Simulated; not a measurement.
# Alloy of MgO and CaO (26 of 32 Mg sites exchanged), 64 atoms

Aim: relax the alloy cell and compare the gap by PBEsol and HSE06.

Program: an electronic-structure code, PAW, plane waves. These are calculated values, not measurements.

## Step 1: Starting point

64 atoms (32 O, 26 Ca, 6 Mg); a = 9.325 Å, b = 9.325 Å, c = 9.325 Å, α = 90.00°, β = 90.00°, γ = 90.00°. All atoms were shaken off their sites by about 0.02 Å along each axis.

Plan of the steps: (2) PBEsol cell relaxation at the single k point (¼, ¼, ¼), on 7 threads of Arm Neoverse-V2; (3) HSE06 single point at the Γ point alone, on 7 threads of Arm Neoverse-V2.

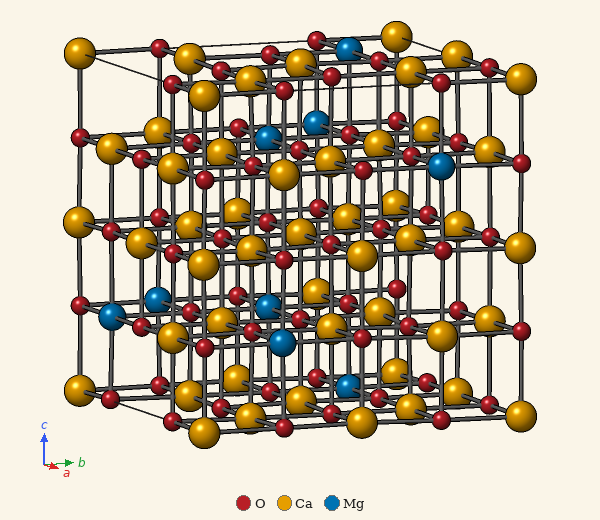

The starting cell, seen slightly off an axis (oxygen red, calcium amber, magnesium blue). Atoms on faces are repeated.

## Step 2: PBEsol relaxation of the cell and the positions

Contents of in.yaml:

```yaml
crystal:
  lattice:
    - [9.324985, 0.000000, 0.000000]
    - [0.000000, 9.324985, 0.000000]
    - [0.000000, 0.000000, 9.324985]
  atoms:
    - { symbol: O, position: [0.253726, 0.997260, 0.004330] }
    - { symbol: O, position: [0.253777, 0.999973, 0.501637] }
    - { symbol: O, position: [0.251722, 0.502276, 0.001030] }
    - { symbol: O, position: [0.248293, 0.495265, 0.504142] }
    - { symbol: O, position: [0.748697, 0.998974, 0.000439] }
    - { symbol: O, position: [0.749983, 0.001343, 0.498844] }
    - { symbol: O, position: [0.749388, 0.500739, 0.998484] }
    - { symbol: O, position: [0.750888, 0.498642, 0.501475] }
    - { symbol: O, position: [0.999062, 0.252790, 0.000749] }
    - { symbol: O, position: [0.001690, 0.250783, 0.499030] }
    - { symbol: O, position: [0.000234, 0.748558, 0.999298] }
    - { symbol: O, position: [0.000121, 0.753719, 0.501936] }
    - { symbol: O, position: [0.500692, 0.249563, 0.997179] }
    - { symbol: O, position: [0.498676, 0.253639, 0.499478] }
    - { symbol: O, position: [0.494622, 0.750667, 0.000521] }
    - { symbol: O, position: [0.503290, 0.753803, 0.503492] }
    - { symbol: O, position: [0.000340, 0.001614, 0.250534] }
    - { symbol: O, position: [0.998659, 0.002373, 0.748159] }
    - { symbol: O, position: [0.999325, 0.498855, 0.254163] }
    - { symbol: O, position: [0.997931, 0.502655, 0.751915] }
    - { symbol: O, position: [0.501417, 0.998194, 0.249848] }
    - { symbol: O, position: [0.501023, 0.999009, 0.747632] }
    - { symbol: O, position: [0.499512, 0.499964, 0.247246] }
    - { symbol: O, position: [0.498589, 0.496873, 0.749438] }
    - { symbol: O, position: [0.250027, 0.252571, 0.249608] }
    - { symbol: O, position: [0.253888, 0.252696, 0.751834] }
    - { symbol: O, position: [0.250437, 0.749288, 0.250398] }
    - { symbol: O, position: [0.251368, 0.753647, 0.751349] }
    - { symbol: O, position: [0.751538, 0.249596, 0.254711] }
    - { symbol: O, position: [0.746695, 0.253752, 0.745443] }
    - { symbol: O, position: [0.750315, 0.743569, 0.245953] }
    - { symbol: O, position: [0.754590, 0.750643, 0.751214] }
    - { symbol: Ca, position: [0.001812, 0.999550, 0.998459] }
    - { symbol: Ca, position: [0.999452, 0.997614, 0.497522] }
    - { symbol: Ca, position: [0.999655, 0.497915, 0.004386] }
    - { symbol: Ca, position: [0.002441, 0.497305, 0.499190] }
    - { symbol: Ca, position: [0.500071, 0.994435, 0.003612] }
    - { symbol: Ca, position: [0.498391, 0.999543, 0.498250] }
    - { symbol: Ca, position: [0.498912, 0.501664, 0.003978] }
    - { symbol: Ca, position: [0.499190, 0.501378, 0.501160] }
    - { symbol: Ca, position: [0.247864, 0.249761, 0.001201] }
    - { symbol: Ca, position: [0.251015, 0.253197, 0.503866] }
    - { symbol: Ca, position: [0.248984, 0.749339, 0.501371] }
    - { symbol: Ca, position: [0.750467, 0.243520, 0.998186] }
    - { symbol: Ca, position: [0.748185, 0.248436, 0.494865] }
    - { symbol: Ca, position: [0.753097, 0.749186, 0.000828] }
    - { symbol: Ca, position: [0.748094, 0.749612, 0.501970] }
    - { symbol: Ca, position: [0.251010, 0.002312, 0.747019] }
    - { symbol: Ca, position: [0.747621, 0.000431, 0.248856] }
    - { symbol: Ca, position: [0.748509, 0.999603, 0.751243] }
    - { symbol: Ca, position: [0.748929, 0.500814, 0.250881] }
    - { symbol: Ca, position: [0.750527, 0.495423, 0.747850] }
    - { symbol: Ca, position: [0.999153, 0.251851, 0.750769] }
    - { symbol: Ca, position: [0.998270, 0.751543, 0.247758] }
    - { symbol: Ca, position: [0.500925, 0.251786, 0.249481] }
    - { symbol: Ca, position: [0.498281, 0.251695, 0.751254] }
    - { symbol: Ca, position: [0.501230, 0.749657, 0.254092] }
    - { symbol: Ca, position: [0.499425, 0.748083, 0.751702] }
    - { symbol: Mg, position: [0.249986, 0.752129, 0.000423] }
    - { symbol: Mg, position: [0.247558, 0.005259, 0.248364] }
    - { symbol: Mg, position: [0.249015, 0.498862, 0.250589] }
    - { symbol: Mg, position: [0.249403, 0.497395, 0.750428] }
    - { symbol: Mg, position: [0.999657, 0.247016, 0.252803] }
    - { symbol: Mg, position: [0.001028, 0.748079, 0.751798] }
  symmetry: { detect: false }
kpoints:
  mp_grid: { grid: [1, 1, 1], shift: [0.25, 0.25, 0.25] }
hamiltonian:
  xc: pbesol
scf:
  occupations: { method: fermi_dirac, width: 0.01 }
relax:
  f_tol: 0.03
  max_steps: 80
  escape_saddle: false
  adjacent_minimum: "off"
  cell: { fix: [shape] }
output:
  forces: true
  eigenvalues: true
  populations: true
```

The run is started by

```
$ dft run in.yaml --threads 7 --pin off --max-ram 26600MiB --runs-dir r --events-out ev --progress --plain
```

The log of this run was not kept. Its report gave:

| item | value |
| --- | --- |
| plane waves | 15967 |
| k points | 1 |
| bands | 320 |
| electrons | 512 |
| SCF iterations of the last step | 10 |
| free energy (eV) | -76162.5100 |
| E at zero smearing (eV) | -76162.5100 |
| Fermi energy (eV) | 9.819 |
| largest force (eV/Å) | 0.001 on atom 36 |
| pressure (GPa) | 0.01 |

It took 2.3 min on 7 threads of Arm Neoverse-V2, shared host; peak memory 1.8 GiB.

Step by step (solves on a freshly chosen basis count as rows, and their energies jump a little):

| accepted step | energy change (eV) | largest force component (eV/Å) | SCF cycles | pressure (GPa) |
| --- | --- | --- | --- | --- |
| 1 | 0.000 | 1.026 | 10 | 2.27 |
| 2 | -0.988 | 0.585 | 7 | -0.64 |
| 3 | -1.403 | 0.078 | 7 | -0.04 |
| 4 | -1.414 | 0.070 | 7 | -0.04 |
| 5 | -1.421 | 0.034 | 7 | 0.00 |
| 6 | -1.421 | 0.002 | 10 | 0.00 |
| 7 | -1.457 | 0.002 | 7 | 0.08 |
| 8 | -1.456 | 0.001 | 7 | 0.00 |
| 9 | -1.456 | 0.001 | 10 | 0.01 |

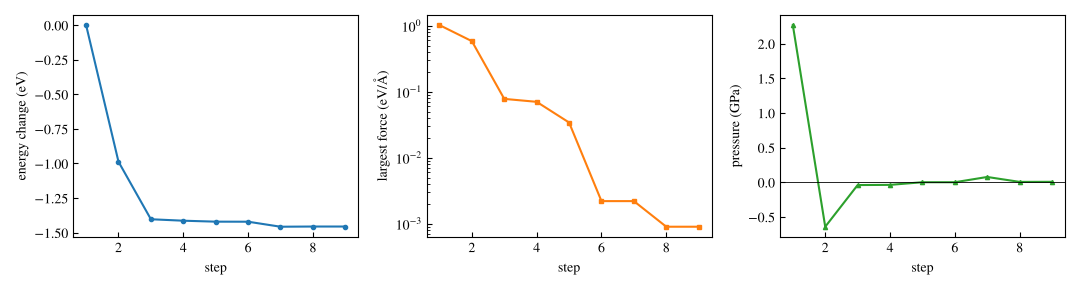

Energy, largest force component and pressure along the relaxation.

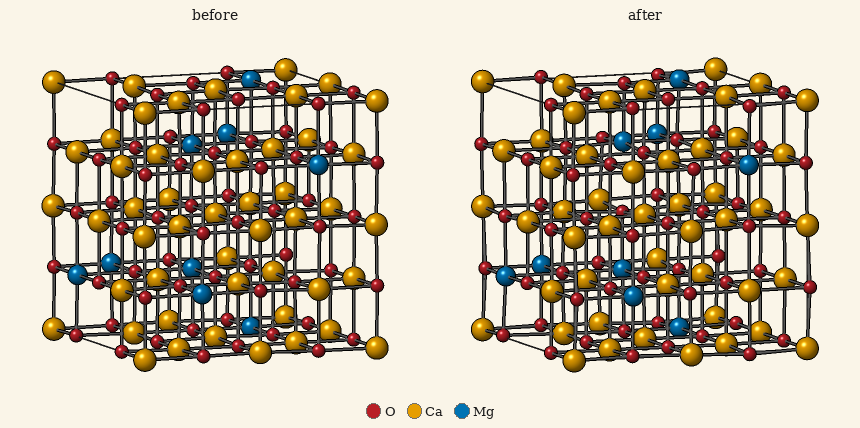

The cell before and after the relaxation.

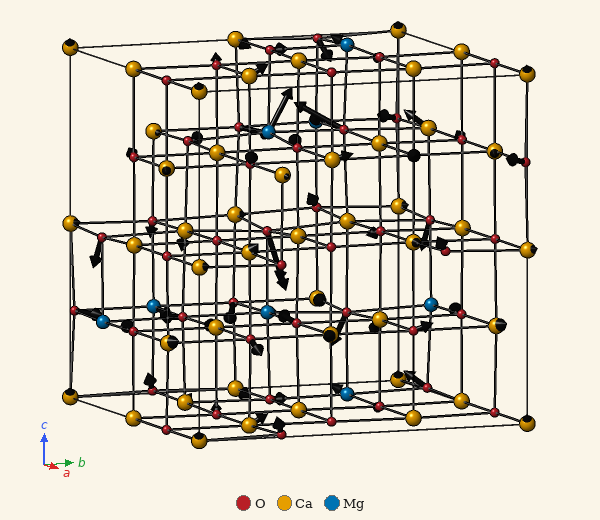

The relaxed cell; black arrows show the larger shifts of the atoms, drawn 8 times longer.

|  | before | after | change |
| --- | --- | --- | --- |
| a (Å) | 9.325 | 9.367 | +0.45 % |
| b (Å) | 9.325 | 9.367 | +0.45 % |
| c (Å) | 9.325 | 9.367 | +0.45 % |
| volume (Å³/atom) | 12.670 | 12.841 | +1.35 % |

Bond lengths by pair after relaxation (within a distance cut, which drops stretched bonds):

| pair | count | mean (Å) | spread (Å) | least | most |
| --- | --- | --- | --- | --- | --- |
| Ca–O | 156 | 2.360 | 0.049 | 2.260 | 2.530 |
| Mg–O | 35 | 2.256 | 0.061 | 2.161 | 2.418 |

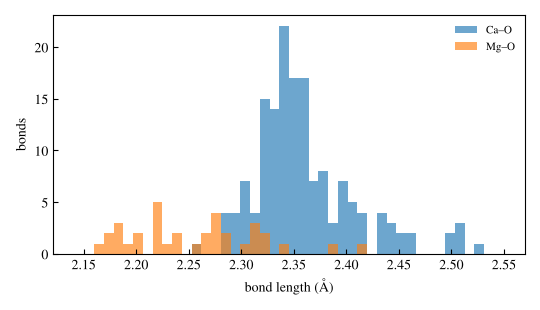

Spread of the bond lengths.

Spacing of the frontier levels at the single k point (¼, ¼, ¼): 4.50 eV (7.566 to 12.069 eV).

## Step 3: HSE06 on the final geometry

Contents of in.yaml:

```yaml
crystal:
  lattice:
    - [9.366868, 0.000000, 0.000000]
    - [0.000000, 9.366868, 0.000000]
    - [0.000000, 0.000000, 9.366868]
  atoms:
    - { symbol: O, position: [0.249417, 0.989860, 0.010372] }
    - { symbol: O, position: [0.249734, 0.998140, 0.490376] }
    - { symbol: O, position: [0.249260, 0.510097, 0.000946] }
    - { symbol: O, position: [0.249630, 0.501665, 0.483144] }
    - { symbol: O, position: [0.749974, 0.998513, 0.001981] }
    - { symbol: O, position: [0.750130, 0.999659, 0.498813] }
    - { symbol: O, position: [0.749872, 0.501294, 0.000303] }
    - { symbol: O, position: [0.750009, 0.500276, 0.500256] }
    - { symbol: O, position: [0.001394, 0.250004, 0.007694] }
    - { symbol: O, position: [0.000742, 0.250186, 0.492985] }
    - { symbol: O, position: [0.010000, 0.749685, 0.992275] }
    - { symbol: O, position: [0.002111, 0.749708, 0.507720] }
    - { symbol: O, position: [0.498383, 0.249962, 0.001612] }
    - { symbol: O, position: [0.499685, 0.250148, 0.499426] }
    - { symbol: O, position: [0.490612, 0.749879, 0.999297] }
    - { symbol: O, position: [0.498694, 0.749906, 0.501781] }
    - { symbol: O, position: [0.013140, 0.007263, 0.250157] }
    - { symbol: O, position: [0.003392, 0.993016, 0.750689] }
    - { symbol: O, position: [0.013081, 0.491727, 0.249324] }
    - { symbol: O, position: [0.014124, 0.508638, 0.751025] }
    - { symbol: O, position: [0.485870, 0.001095, 0.250261] }
    - { symbol: O, position: [0.496228, 0.998787, 0.750565] }
    - { symbol: O, position: [0.485929, 0.498627, 0.249329] }
    - { symbol: O, position: [0.483413, 0.501599, 0.750785] }
    - { symbol: O, position: [0.238959, 0.248282, 0.248521] }
    - { symbol: O, position: [0.247285, 0.260843, 0.752508] }
    - { symbol: O, position: [0.247520, 0.744651, 0.238403] }
    - { symbol: O, position: [0.239733, 0.739394, 0.760367] }
    - { symbol: O, position: [0.760682, 0.250113, 0.250120] }
    - { symbol: O, position: [0.752978, 0.252069, 0.750713] }
    - { symbol: O, position: [0.753669, 0.749645, 0.248945] }
    - { symbol: O, position: [0.760944, 0.748082, 0.752004] }
    - { symbol: Ca, position: [0.004251, 0.998241, 0.002263] }
    - { symbol: Ca, position: [0.003138, 0.999841, 0.498513] }
    - { symbol: Ca, position: [0.005249, 0.501581, 0.001753] }
    - { symbol: Ca, position: [0.005728, 0.500188, 0.499637] }
    - { symbol: Ca, position: [0.495433, 0.997864, 0.002742] }
    - { symbol: Ca, position: [0.497046, 0.999769, 0.498305] }
    - { symbol: Ca, position: [0.494159, 0.502075, 0.001570] }
    - { symbol: Ca, position: [0.494283, 0.500240, 0.499724] }
    - { symbol: Ca, position: [0.247723, 0.252280, 0.004536] }
    - { symbol: Ca, position: [0.247779, 0.252900, 0.496223] }
    - { symbol: Ca, position: [0.248028, 0.747173, 0.499019] }
    - { symbol: Ca, position: [0.752041, 0.249902, 0.002424] }
    - { symbol: Ca, position: [0.752235, 0.250187, 0.498310] }
    - { symbol: Ca, position: [0.752794, 0.749963, 0.998760] }
    - { symbol: Ca, position: [0.752637, 0.749789, 0.502226] }
    - { symbol: Ca, position: [0.247628, 0.994189, 0.753546] }
    - { symbol: Ca, position: [0.753570, 0.002051, 0.250432] }
    - { symbol: Ca, position: [0.752540, 0.997762, 0.750387] }
    - { symbol: Ca, position: [0.753356, 0.497882, 0.250575] }
    - { symbol: Ca, position: [0.753472, 0.502141, 0.750242] }
    - { symbol: Ca, position: [0.003045, 0.252630, 0.750480] }
    - { symbol: Ca, position: [0.006510, 0.749890, 0.247841] }
    - { symbol: Ca, position: [0.493144, 0.250261, 0.250371] }
    - { symbol: Ca, position: [0.496564, 0.252372, 0.750571] }
    - { symbol: Ca, position: [0.492904, 0.749853, 0.248163] }
    - { symbol: Ca, position: [0.493844, 0.747753, 0.752632] }
    - { symbol: Mg, position: [0.246472, 0.747048, 0.003685] }
    - { symbol: Mg, position: [0.246644, 0.002678, 0.247386] }
    - { symbol: Mg, position: [0.247021, 0.503225, 0.250375] }
    - { symbol: Mg, position: [0.246829, 0.507043, 0.765626] }
    - { symbol: Mg, position: [0.008224, 0.250618, 0.249994] }
    - { symbol: Mg, position: [0.007790, 0.745481, 0.754655] }
kpoints:
  mp_grid: { grid: [1, 1, 1] }
hamiltonian:
  xc: hse06
scf:
  occupations: { method: fermi_dirac, width: 0.01 }
output:
  forces: true
  eigenvalues: true
  populations: true
  eigenstates: { kpoints: [[0, 0, 0]], e_range: [-6.0, 6.0], localisation: true }
```

The run is started by

```
$ dft run in.yaml --threads 7 --pin off --max-ram 26600MiB --runs-dir r --events-out ev --progress --plain
```

The log of this run was not kept. Its report gave:

| item | value |
| --- | --- |
| plane waves | 15967 |
| k points | 1 |
| bands | 320 |
| electrons | 512 |
| SCF iterations | 15 |
| outer exchange loops | 2 |
| free energy (eV) | -77055.9666 |
| E at zero smearing (eV) | -77055.9666 |
| Fermi energy (eV) | 9.634 |
| largest force (eV/Å) | 0.117 on atom 28 |

It took 3.6 min on 7 threads of Arm Neoverse-V2, shared host; peak memory 4.8 GiB.

At the Γ point alone the filled levels end at 6.850 eV and the empty ones begin at 12.413 eV, a spacing of 5.56 eV.

Frontier states and how far they spread:

| level (eV) | spin | filling | atoms sharing it | main element | its share | largest atom |
| --- | --- | --- | --- | --- | --- | --- |
| -0.28 | both | 2.00 | 19.5 | O | 0.92 | – |
| -0.28 | both | 2.00 | 22.2 | O | 0.92 | – |
| -0.02 | both | 2.00 | 30.9 | O | 0.95 | – |
| -0.01 | both | 2.00 | 33.3 | O | 0.95 | – |
| 0.00 | both | 2.00 | 31.8 | O | 0.95 | – |
| 5.56 | both | 0.00 | 44.9 | Ca | 0.67 | – |
| 5.59 | both | 0.00 | 47.7 | Ca | 0.67 | – |
| 5.61 | both | 0.00 | 47.9 | Ca | 0.67 | – |

The largest force by HSE06 is 0.12 eV/Å, on O28: the geometry is not this level's minimum.

## Step 4: What came out

| level | time | k points | top filled to lowest empty (eV) |
| --- | --- | --- | --- |
| PBEsol, relaxation | 2.3 min (7 CPU threads) | (¼, ¼, ¼) | 4.50 |
| HSE06 | 3.6 min (7 CPU threads) | Γ | 5.56 |

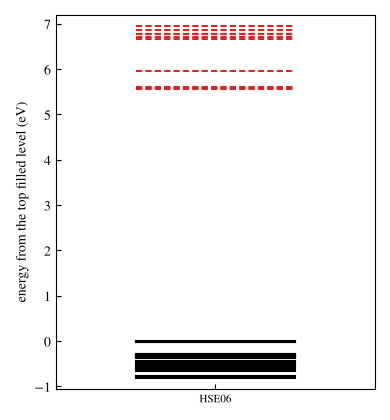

Levels near the gap by HSE06: filled black, empty red and dashed.

| quantity | value |
| --- | --- |
| relaxation | 9 recorded steps, 1.46 eV gained |
| largest shift | 0.21 Å (O4) |
| relaxed cell | a = 9.367 Å, b = 9.367 Å, c = 9.367 Å, α = 90.00°, β = 90.00°, γ = 90.00° |
| mean bonds | Ca–O 2.360, Mg–O 2.256 Å |

**In words.** Relaxation gains 1.46 eV, with shifts up to 0.21 Å (O4), while the volume changes by +1.4 %. The mean lengths of the listed bonds run from Mg–O 2.26 Å to Ca–O 2.36 Å. Rows on different k points differ by sampling as well as by level. With one k point the spacing samples only the states that fold onto it, so it can exceed the gap over the zone.
